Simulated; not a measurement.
## 1T-VSe2 monolayer in a perpendicular field

What dipole does a perpendicular field induce in the 1T-VSe2 monolayer? A positive field points along +c.

Main program and level: unnamed code; plane-wave DFT, PBE-D3(BJ), built-in PAW (set soft_1); PAW set soft_1.

### Step 1. Starting point

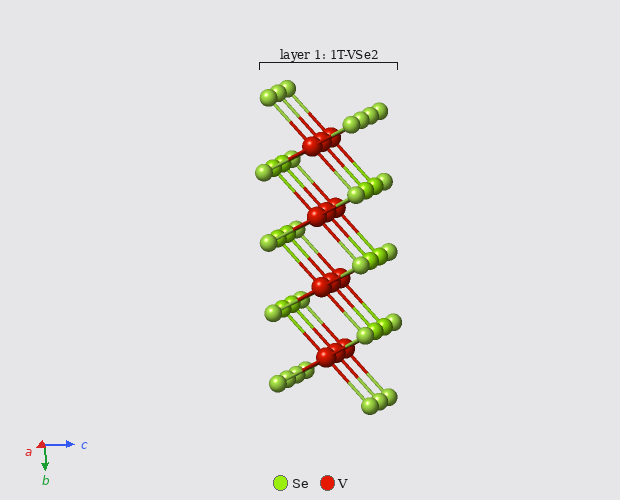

The cell as given, from the side, with the c axis across the page (selenium green, vanadium red). 2×3×1 cells are drawn. Some periodic images of atoms are drawn too.

The cell holds 3 atoms: 2 Se and 1 V. Its edges and angles: a = 3.330 Å, b = 3.330 Å, c = 37.992 Å, α = 90.0°, β = 90.0°, γ = 120.0°. Vacuum lies along c.

### Step 2. Relaxation

The starting cell is a guess, so the in-plane lattice and the atoms are relaxed first, with the slab cut off from its images along the normal.

input.yaml reads:

```yaml
crystal:
  lattice:
    - [3.33, 0.0, 0.0]
    - [-1.665, 2.8838645946, 0.0]
    - [0.0, 0.0, 37.9917668892]
  atoms:
    - { symbol: Se, position: [0.6666666667, 0.3333333333, 0.4540457423] }
    - { symbol: V, position: [0.0, 0.0, 0.5], spin: 1.0 }
    - { symbol: Se, position: [0.3333333333, 0.6666666667, 0.5459542577] }
  periodic: [true, true, false]
magnetization:
  spin_polarized: true
kpoints:
  mp_grid: { grid: [12, 12, 1] }
hamiltonian:
  xc: pbe
  dispersion: d3bj
  pseudopotentials: { kind: paw, paw: { folder: soft_1 } }
scf:
  occupations: { method: fermi_dirac, width: 0.05 }
  convergence: { dr2_threshold: 1.0e-09 }
relax:
  f_tol: 0.004
  max_steps: 90
  cell: {}
output:
  write_potential: true
  write_density: true
  volumetric_format: npy
```

The run is started by

```console
> dft run input.yaml --threads 2 --pin off --max-ram 3072MiB --backend cpu --events-out ev --progress --plain --runs-dir out
```

Numbers of over 12 decimals in the logs are rounded to 6 here.

What it wrote:

```text
Warning: relax.cell: scf.convergence.dr2_threshold = 1e-9 eV is looser than the 1.64810014217e-10 eV advised for a relaxation that steers and ends on the stress (1e-10 eV for each atom of the cell: 3, times the square of relax.cell.stress_2d_tol = 0.05 N/m over 13.5 Å (the atoms' height at the walk's start and 5 Å past either face), 3.706e-2 GPa, over a crystal's default 0.05). What an SCF threshold leaves in a stress goes as its square root, and in the free energy as the threshold itself, and one threshold admits the most on a small cell: [figures from the program's tests cut] Set scf.convergence.dr2_threshold to 1.64810014217e-10 eV or tighter. [rest of the remark cut]
Engine: dft, aarch64-unknown-linux-gnu
Pseudopotentials: kind: paw
Pseudopotential: Se, paw, valence charge 16, recommended cutoff 420 eV (normal), soft_1/Se.paw
Pseudopotential: V, paw, valence charge 13, recommended cutoff 420 eV (normal), soft_1/V.paw
Functional definition: PBE
  parameter kappa = 0.804
  parameter beta = 0.066725
  exchange = pbe_x(kappa = kappa, mu = beta*pi^2/3)
  correlation = pbe_c(beta = beta)
Crystal: 3 atoms, lattice volume = 364.845 Å³
Basis set: ecut = 420 eV, 7267 PW (Γ), exchange–correlation on 48×48×512 points (8 copies of the dense FFT grid, shifted against one another)
Bands: 28, of which v1, the nominal top of the filled ones, is band 23 counted from 1 (22 counted from 0)
Symmetry: 12 space group operations
Space group: P-3m1 (ITA 164), of the structure as read, at distance tolerance 7.1e-5 Å
Magnetic group: BNS 164.85 (UNI 1315), of the structure as read, at distance tolerance 7.1e-5 Å
k-points: 19 of 144
Non-local potential: Se, projectors of the file, l = 0: 2, l = 1: 2, l = 2: 3, l = 3: 1
Non-local potential: V, projectors of the file, l = 0: 3, l = 1: 2, l = 2: 3, l = 3: 1
PAW form: soft (Blöchl's): semilocal exchange-correlation on the pseudo side does not see the compensation charge
PAW one-centre angular grid: Se, 590 points (default); XC on 64 Gauss nodes
PAW one-centre angular grid: V, 590 points (default); XC on 64 Gauss nodes
Initial density: superposition of atomic densities (neutral atoms: chi_scale 0, normalization atom)
Starting moments: Σ|m| = 1 μB on 1 of 3 sites
Initial wavefunctions: pseudopotential atomic-orbital guess
Functional: x = pbe(κ = 0.804, μ = 0.219515), c = pbe(β = 0.066725)
iter 1 solved again at ethr=2.99e-3 eV; its pass at ethr=3.10e-3 eV (dr2=1.34e0 eV) is discarded
SCF iter   1: F=—  HF=-13853.833130 eV  |F-HF|=—  |Δ(HF+E_count)|=         —  Δρ=9.82e-3 (↑9.82e-3 ↓7.40e-3)  dr2=1.35e0  dr2_m=2.94e-2  M=0.717 μB ∫|m|=0.993 μB  β_m=0.30  ethr=2.99e-3  ⟨swp⟩=1.7  Hψ=8169  notcnv=0
Mixer restart at iter 1: flushing history
preconditioner: auto → LDOS  [metal: Δε(μ)=0.083 eV  Ē_g=7.658 eV  σ=0.050 eV  W_gap=0.37  n_scr=22 (ndim 8)  ℏωp=8.0 eV  f_vac=0.801  D(μ)=1.21/eV (n_scr^D=8)]
spin=Collinear: LDOS preconditioning applied to the charge; magnetization (m = ρ↑ − ρ↓) channel mixes plain (no charge-response kernel on spin).
SCF iter   2: F=—  HF=-13853.359755 eV  |F-HF|=—  |Δ(HF+E_count)|=   4.73e-1  Δρ=5.13e-3 (↑5.13e-3 ↓4.40e-3)  dr2=2.93e-1  dr2_m=1.22e-2  M=0.723 μB ∫|m|=1.013 μB  β_m=0.41  ethr=2.99e-3  ⟨swp⟩=3.9  Hψ=2005  notcnv=0
SCF iter   3: F=—  HF=-13853.290794 eV  |F-HF|=—  |Δ(HF+E_count)|=         —  Δρ=2.13e-3 (↑2.09e-3 ↓2.13e-3)  dr2=2.39e-2  dr2_m=6.32e-3  M=0.688 μB ∫|m|=0.952 μB  β_m=0.41  ethr=6.51e-4  ⟨swp⟩=4.5  Hψ=2043  notcnv=0  defer=3
SCF iter   4: F=—  HF=-13853.304889 eV  |F-HF|=—  |Δ(HF+E_count)|=   1.41e-2  Δρ=1.16e-3 (↑9.16e-4 ↓1.16e-3)  dr2=5.67e-3  dr2_m=1.15e-3  M=0.705 μB ∫|m|=0.982 μB  β_m=0.57  ethr=5.30e-5  ⟨swp⟩=2.6  Hψ=1831  notcnv=0  defer=1
SCF iter   5: F=—  HF=-13853.317074 eV  |F-HF|=—  |Δ(HF+E_count)|=   1.22e-2  Δρ=3.62e-4 (↑3.55e-4 ↓3.62e-4)  dr2=1.68e-4  dr2_m=3.08e-4  M=0.724 μB ∫|m|=1.020 μB  β_m=0.79  ethr=1.26e-5  ⟨swp⟩=3.0  Hψ=2054  notcnv=0  defer=1
SCF iter   6: F=—  HF=-13853.318131 eV  |F-HF|=—  |Δ(HF+E_count)|=   1.06e-3  Δρ=2.11e-4 (↑2.11e-4 ↓2.02e-4)  dr2=7.61e-5  dr2_m=1.34e-4  M=0.734 μB ∫|m|=1.044 μB  β_m=0.89  ethr=3.73e-7  ⟨swp⟩=3.1  Hψ=2399  notcnv=0  defer=1
SCF iter   7: F=—  HF=-13853.318156 eV  |F-HF|=—  |Δ(HF+E_count)|=   2.47e-5  Δρ=8.78e-5 (↑5.04e-5 ↓8.78e-5)  dr2=9.62e-6  dr2_m=1.38e-5  M=0.740 μB ∫|m|=1.058 μB  β_m=0.95  ethr=1.69e-7  ⟨swp⟩=3.5  Hψ=2416  notcnv=0  defer=1
SCF iter   8: F=—  HF=-13853.318158 eV  |F-HF|=—  |Δ(HF+E_count)|=         —  Δρ=1.47e-5 (↑1.47e-5 ↓1.35e-5)  dr2=1.70e-6  dr2_m=1.31e-7  M=0.743 μB ∫|m|=1.067 μB  β_m=0.95  ethr=2.14e-8  ⟨swp⟩=3.0  Hψ=2258  notcnv=0  defer=1
SCF iter   9: F=—  HF=-13853.318158 eV  |F-HF|=—  |Δ(HF+E_count)|=   3.60e-7  Δρ=6.61e-6 (↑6.61e-6 ↓5.85e-6)  dr2=4.27e-8  dr2_m=1.17e-7  M=0.742 μB ∫|m|=1.066 μB  β_m=0.81  ethr=3.77e-9  ⟨swp⟩=3.0  Hψ=2277  notcnv=0  defer=1
SCF iter  10: F=—  HF=-13853.318157 eV  |F-HF|=—  |Δ(HF+E_count)|=   1.42e-7  Δρ=1.56e-6 (↑1.56e-6 ↓1.03e-6)  dr2=1.64e-8  dr2_m=2.45e-9  M=0.742 μB ∫|m|=1.066 μB  β_m=0.81  ethr=9.49e-11  ⟨swp⟩=4.0  Hψ=2534  notcnv=0  defer=1
SCF iter  11: F=—  HF=-13853.318157 eV  |F-HF|=—  |Δ(HF+E_count)|=   6.38e-9  Δρ=4.48e-7 (↑4.48e-7 ↓2.31e-7)  dr2=9.50e-10  dr2_m=2.24e-10  M=0.742 μB ∫|m|=1.066 μB  β_m=0.79  ethr=3.65e-11  ⟨swp⟩=3.8  Hψ=2417  notcnv=0  defer=1
SCF iter  12: F=-13853.318157 eV  HF=-13853.318157 eV  |F-HF|=1.97e-9  |Δ(HF+E_count)|=   1.54e-8  Δρ=2.63e-7 (↑2.63e-7 ↓1.32e-7)  dr2=9.22e-10  dr2_m=3.85e-11  M=0.742 μB ∫|m|=1.066 μB  ethr=2.11e-12  ⟨swp⟩=7.8  Hψ=7019  notcnv=0
SCF 1 converged in 12 iterations: F = -13853.318157 eV  dr2 = 9.22e-10
  greatest PAW one-centre occupation: 1.000 electrons in one spin orbital (limit 2), on the Se atom at site 2 (counted from 0), in its partial waves of l = 2
relax step   1: F+E_penalty+E_count = -13853.31815741 eV  Δ(F+E_penalty+E_count) = +0.000e0 eV  max|allowed force component| = 1.756e0 eV/Å  Δτ_max = 0.0000 Å  P = -4.295 N/m  Ω = 364.845 Å³  fix = [c, alpha, beta]  reactions: c -0.000 N/m  (12 SCF iters, accepted)
Crystal: 3 atoms, lattice volume = 362.694 Å³
Basis set: ecut = 420 eV, 7183 PW (Γ), exchange–correlation on 48×48×512 points (8 copies of the dense FFT grid, shifted against one another)
Initial density: handed on by an earlier stage of this run
Starting moments: Σ|m| = 1 μB on 1 of 3 sites; this step starts from the density that it was given
Initial wavefunctions: those handed on with the density
iter 1 solved again at ethr=1.62e-4 eV; its pass at ethr=3.10e-3 eV (dr2=7.28e-2 eV) is discarded
[...]
SCF iter   8: F=—  HF=-13853.649814 eV  |F-HF|=—  |Δ(HF+E_count)|=   1.43e-7  Δρ=8.74e-7 (↑8.31e-7 ↓8.74e-7)  dr2=3.86e-9  dr2_m=1.09e-9  M=0.548 μB ∫|m|=0.741 μB  β_m=0.85  ethr=2.43e-10  ⟨swp⟩=3.0  Hψ=2233  notcnv=0
SCF iter   9: F=—  HF=-13853.649814 eV  |F-HF|=—  |Δ(HF+E_count)|=   3.65e-8  Δρ=3.45e-7 (↑3.45e-7 ↓1.38e-7)  dr2=4.38e-10  dr2_m=1.08e-10  M=0.547 μB ∫|m|=0.741 μB  β_m=0.79  ethr=8.59e-12  ⟨swp⟩=3.4  Hψ=2327  notcnv=0
SCF iter  10: F=-13853.649814 eV  HF=-13853.649814 eV  |F-HF|=2.37e-9  |Δ(HF+E_count)|=   6.26e-9  Δρ=1.08e-7 (↑1.08e-7 ↓7.69e-8)  dr2=1.99e-10  dr2_m=4.70e-12  M=0.547 μB ∫|m|=0.741 μB  ethr=1.00e-12  ⟨swp⟩=7.0  Hψ=6561  notcnv=0
SCF 3 converged in 10 iterations: F = -13853.649814 eV  dr2 = 1.99e-10
relax step   3: F+E_penalty+E_count = -13853.64981406 eV  Δ(F+E_penalty+E_count) = -1.201e-2 eV  max|allowed force component| = 6.553e-2 eV/Å  Δτ_max = 0.0373 Å  P = -0.522 N/m  Ω = 358.877 Å³  energy of the carried Pulay correction = +2.513e-4 eV  fix = [c, alpha, beta]  reactions: c -0.000 N/m  (10 SCF iters, accepted)
[...]
relax step   4: F+E_penalty+E_count = -13853.65127907 eV  Δ(F+E_penalty+E_count) = -1.465e-3 eV  max|allowed force component| = 1.937e-2 eV/Å  Δτ_max = 0.0001 Å  P = -0.200 N/m  Ω = 356.571 Å³  energy of the carried Pulay correction = +3.494e-4 eV  fix = [c, alpha, beta]  reactions: c -0.000 N/m  (10 SCF iters, accepted)
[...]
relax step   5: F+E_penalty+E_count = -13853.65158869 eV  Δ(F+E_penalty+E_count) = -3.096e-4 eV  max|allowed force component| = 8.322e-4 eV/Å  Δτ_max = 0.0009 Å  P = +0.005 N/m  Ω = 354.986 Å³  energy of the carried Pulay correction = +4.173e-4 eV  fix = [c, alpha, beta]  reactions: c +0.000 N/m  (10 SCF iters, accepted)
Initial wavefunctions: pseudopotential atomic-orbital guess (no wavefunctions were taken with the density)
iter 1 solved again at ethr=4.38e-7 eV; its pass at ethr=3.10e-3 eV (dr2=1.97e-4 eV) is discarded
SCF iter   1: F=—  HF=-13853.651035 eV  |F-HF|=—  |Δ(HF+E_count)|=         —  Δρ=1.10e-5 (↑1.10e-5 ↓9.71e-6)  dr2=1.50e-6  dr2_m=6.19e-9  M=0.417 μB ∫|m|=0.577 μB  β_m=0.65  ethr=4.38e-7  ⟨swp⟩=6.0  Hψ=10260  notcnv=0
preconditioner: auto → LDOS  [metal: Δε(μ)=0.055 eV  Ē_g=7.759 eV  σ=0.050 eV  W_gap=0.27  n_scr=18 (ndim 8)  ℏωp=8.1 eV  f_vac=0.813  D(μ)=2.30/eV (n_scr^D=12)]
spin=Collinear: LDOS preconditioning applied to the charge; magnetization (m = ρ↑ − ρ↓) channel mixes plain (no charge-response kernel on spin).
SCF iter   2: F=—  HF=-13853.651042 eV  |F-HF|=—  |Δ(HF+E_count)|=   6.59e-6  Δρ=6.57e-6 (↑6.57e-6 ↓4.74e-6)  dr2=3.68e-7  dr2_m=4.30e-9  M=0.417 μB ∫|m|=0.577 μB  β_m=0.54  ethr=3.34e-9  ⟨swp⟩=3.3  Hψ=2191  notcnv=0
SCF iter   3: F=—  HF=-13853.651042 eV  |F-HF|=—  |Δ(HF+E_count)|=   2.69e-8  Δρ=1.46e-6 (↑1.46e-6 ↓1.41e-6)  dr2=3.83e-8  dr2_m=2.65e-11  M=0.417 μB ∫|m|=0.577 μB  β_m=0.53  ethr=8.19e-10  ⟨swp⟩=3.1  Hψ=1763  notcnv=0
SCF iter   4: F=—  HF=-13853.651042 eV  |F-HF|=—  |Δ(HF+E_count)|=   2.50e-7  Δρ=6.32e-7 (↑6.32e-7 ↓6.13e-7)  dr2=1.64e-9  dr2_m=1.14e-11  M=0.417 μB ∫|m|=0.577 μB  β_m=0.61  ethr=8.51e-11  ⟨swp⟩=3.0  Hψ=1740  notcnv=0
SCF iter   5: F=—  HF=-13853.651042 eV  |F-HF|=—  |Δ(HF+E_count)|=   1.49e-7  Δρ=2.23e-7 (↑2.16e-7 ↓2.23e-7)  dr2=2.41e-10  dr2_m=2.25e-12  M=0.417 μB ∫|m|=0.577 μB  β_m=0.69  ethr=3.63e-12  ⟨swp⟩=3.2  Hψ=2098  notcnv=0
SCF iter   6: F=-13853.651042 eV  HF=-13853.651042 eV  |F-HF|=1.09e-11  |Δ(HF+E_count)|=   3.42e-8  Δρ=9.00e-8 (↑6.62e-8 ↓9.00e-8)  dr2=1.57e-10  dr2_m=6.38e-13  M=0.417 μB ∫|m|=0.577 μB  ethr=1.00e-12  ⟨swp⟩=11.1  Hψ=7260  notcnv=0
SCF 6 converged in 6 iterations: F = -13853.651042 eV  dr2 = 1.57e-10
relax step   6: F+E_penalty+E_count = -13853.65104196 eV  Δ(F+E_penalty+E_count) = +5.467e-4 eV  max|allowed force component| = 1.288e-3 eV/Å  Δτ_max = 0.0000 Å  P = +0.013 N/m  Ω = 354.986 Å³  fix = [c, alpha, beta]  reactions: c +0.000 N/m  stress off target by 1.27e-2 N/m on what of the cell is left free  SCF on the basis re-selected at this cell (its energy is not comparable with the rows above)  (6 SCF iters)
basis re-selected at this cell: Δ(F+E_penalty+E_count) = +5.467e-4 eV, ΔP = +0.008 N/m vs the last step (what re-selecting the basis moved, of the pressure what is left beyond the Pulay correction that the steps carried, after the strain that the cell walked since its last selection, with what the two solves' SCF thresholds leave and, on support functions, any second-order correction that the steps lacked; it is no m [...]
WARN: The output density's exchange-correlation potential varies sharply where the density is thin. Do not read a vacuum level from v_tot or v_xc, or from such a field of the output density. On a cell that repeats whose density bears no net charge and no dipole along the vacuum's axis use v_es (v_loc + v_h of the components); under efield.dipole_correction with no amplitude use v_es + v_field, which holds any externa [...]
SCF converged after 6 iterations
Magnetization: 0.4170 μB (22.7085 up, 22.2915 down)
Absolute magnetization: 0.5761 μB (∫|ρ↑−ρ↓|, with the PAW one-centre terms)
Spin contamination: 0.0111 ħ² per cell (⟨S²⟩ above its minimum at these occupations)
Per-site moments (μB) at R_I (Å): [(-0.026154, 1.020604), (0.408227, 1.020604), (-0.026154, 1.020604)]
Free energy (F): -13853.651042 eV
Harris-Foulkes:  -13853.651042 eV  (|F-HF|=1.09e-11)
Internal energy: -13853.632938 eV  (E = F + TS)
E sigma→0 (E₀):  -13853.641990 eV
Entropy (-TS):   -0.018104 eV (-6.035 meV/atom)
Fermi energy:    -4.942654 eV
--- Per-component energies (eV) ---
  E_band       = -1626.045458
  E_kinetic    = 517.927224
  E_local      = -160331.785635  (includes V_loc(G=0)·N_el)
  E_nonlocal   = -627.412352
  E_hartree    = 79865.549135
  E_xc         = -285.913640
  E_vxc        = -327.162353  (∫ρ·V_xc dr)
  E_paw        = -5385.659750  (= ΣΔE_a)
  E_vpaw       = -588.712209  (= ΣTr[D̂ρ^β])
  E_aug_tail   = 0.000362  (compensation charges beyond the density's cutoff)
  E_ewald      = 72394.643732
  E_disp       = -0.982015  (pairwise vdW)
  E_smearing   = -0.018104  (= −TS)
  E_closure    = -0.000000  (closes the sum)
  Σ components = -13853.651042   (vs F -13853.651042, Δ=0.00e0)
--- Forces (eV/Å), atoms counted from 1 ---
  atom   1  Se    -0.00000000     0.00000000    -0.00128817
  atom   2  V      0.00000000     0.00000000     0.00000000
  atom   3  Se     0.00000000    -0.00000000     0.00128817
  max |Σ_I F_I| component: 2.31e-18 eV/Å
--- 2D stress c σ (N/m, compression-positive) ---
        0.012735      -0.000000       0.000000
       -0.000000       0.012735       0.000000
        0.000000       0.000000       0.000000
  P = ½ c Tr σ = 0.0127 N/m
--- Band table (eV; the first three rows and the last of 38) ---
  k-point 0 ↑: bands = [... 19 lower, -7.1706, -5.2023, -5.1971, -5.1971, -3.8745, -3.8745, -1.5306, -1.5306, ... 1 higher]
  k-point 1 ↑: bands = [... 19 lower, -6.7260, -5.5748, -5.3787, -5.2174, -4.0591, -3.7836, -2.0304, -1.6347, ... 1 higher]
  k-point 2 ↑: bands = [... 19 lower, -6.8160, -6.3977, -5.7094, -5.3028, -4.1579, -3.7114, -2.7487, -1.8201, ... 1 higher]
  k-point 18 ↓: bands = [... 19 lower, -8.3888, -7.6789, -7.6789, -3.8711, -3.8711, -3.7588, -2.3299, -2.3299, ... 1 higher]
  the weakly bound empty levels are not read free of the cell's end (no_gap_told)
--- Relaxed structure (5 steps of the walk, 5 accepted, 1 SCFs on fresh bases) ---
  F+E_penalty+E_count = -13853.65104196 eV   max|allowed force component| = 1.288e-3 eV/Å   (the final SCF, on the basis selected at the relaxed cell)
  cell:  # Å, volume = 354.9862 Å³
    - [3.284700, 0.0, 0]
    - [-1.642350, 2.844633, 0]
    - [0, 0, 37.9917668892]
  atoms:
    - { symbol: Se, position: [0.666667, 0.333333, 0.458173] }
    - { symbol: V, position: [0, 0, 0.5] }
    - { symbol: Se, position: [0.333333, 0.666667, 0.541827] }
```

Elapsed: 92 s, on 2 threads of Arm Neoverse V1, shared host; peak memory 0.77 GiB.

Step by step:

| step | energy less that of the first step (eV) | largest force component (eV/Å) | volume (Å³) |
| --- | --- | --- | --- |
| 1 | 0.0000 | 1.7560 | 364.85 |
| 2 | -0.3196 | 0.3325 | 362.69 |
| 3 | -0.3317 | 0.0655 | 358.88 |
| 4 | -0.3331 | 0.0194 | 356.57 |
| 5 | -0.3334 | 0.0008 | 354.99 |
| 6* | -0.3329 | 0.0013 | 354.99 |

Relaxation steps marked * repeat the geometry before them on a plane-wave basis chosen anew for their cell, so energy and pressure can jump there.

Forces are held to the 12 operations that the run works with; a distortion that breaks them can't arise in this run.

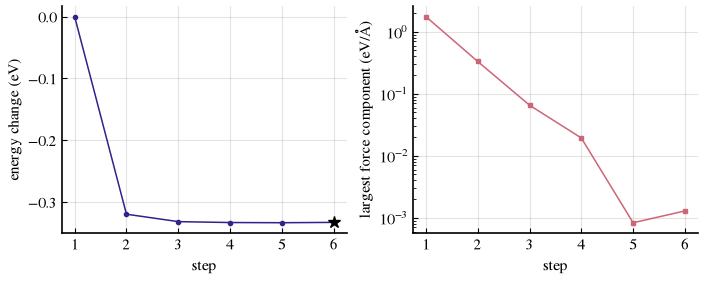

Energy and largest force along the relaxation. Stars mark steps on a basis chosen anew.

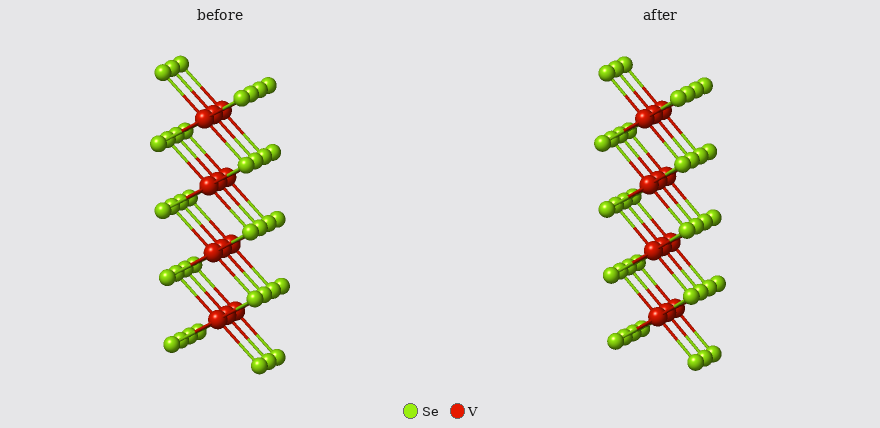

Before and after, at one scale.

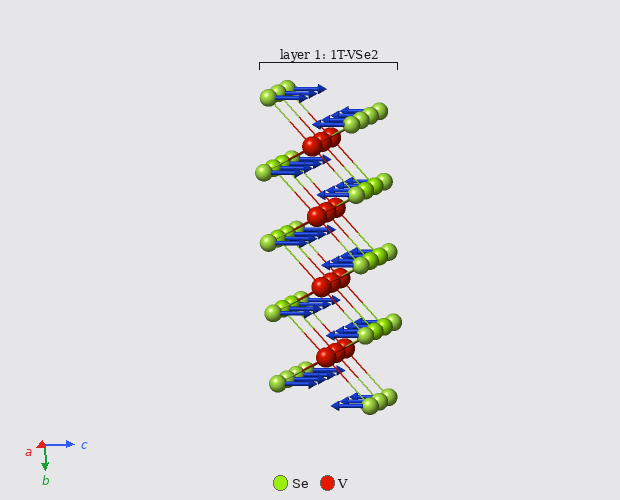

Displacements in the relaxation, exaggerated, measured against the changing cell; the longest in the cell stands for 0.16 Å. 2×3×1 cells are drawn. Some periodic images of atoms are drawn too.

| cell as run | before | after | change |
| --- | --- | --- | --- |
| a (Å) | 3.330 | 3.285 | -1.4 % |
| b (Å) | 3.330 | 3.285 | -1.4 % |

The atoms that moved most (Å, along periodic axes as changes of fractional coordinates times the final cell, across vacuum about the mean position):

```
atom     dx     dy      dz  length
 Se1  0.000  0.000   0.157   0.157
 Se3  0.000  0.000  -0.157   0.157
```

The relaxed structure:

```xyz
3
Lattice="3.2847 0.0000 0.0000 -1.6423 2.8446 0.0000 0.0000 0.0000 37.9918" Properties=species:S:1:pos:R:3
Se    1.6423    0.9482   17.4068
V     0.0000    0.0000   18.9959
Se    0.0000    1.8964   20.5850
```

This step gave:

```yaml
energy_at_zero_smearing: -13853.6420 eV
total_moment: 0.4170 μB
site_moments: -0.02615, 0.4082, -0.02615 μB
```

Site moment by atom:

```csv
atom,site moment (μB)
Se1,-0.026
V2,0.408
Se3,-0.026
```

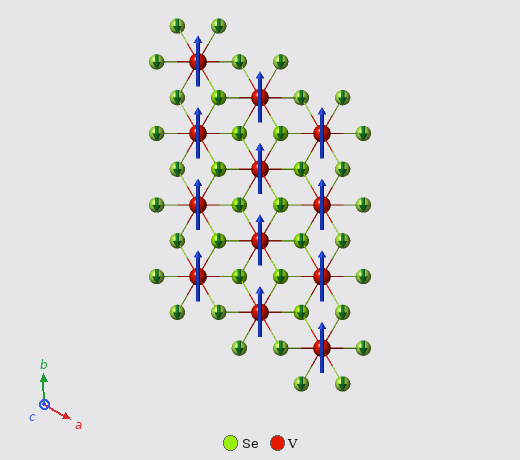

Site moment as arrows, the longest 0.408 μB. Up and down stand for the sign. Arrows give size and sign along the axis of quantisation, drawn up and down the page. Each arrow also spans its atom, so small moments look longer than they are. The two directions have two colours. 2×3×1 cells are drawn. Some periodic images of atoms are drawn too.

The lattice constant a goes from 3.330 to 3.285 Å.

(Part 1 of 2 ends here.)

[Logs are printed without paths, hosts, clocks, repeated set-up lines and the standing remarks that a program may print on its own settings, such as how far it seeks lower states.]

[Hosts, paths, dates, database ids (printed as entryN), source tags and the programs' standing remarks are cut or masked in the printed files.]

[Maps of the electrostatic potential energy from the program leave out the sawtooth potential of an applied field or a dipole correction, so their vacuum need not be flat; planar profiles and work functions include it.]
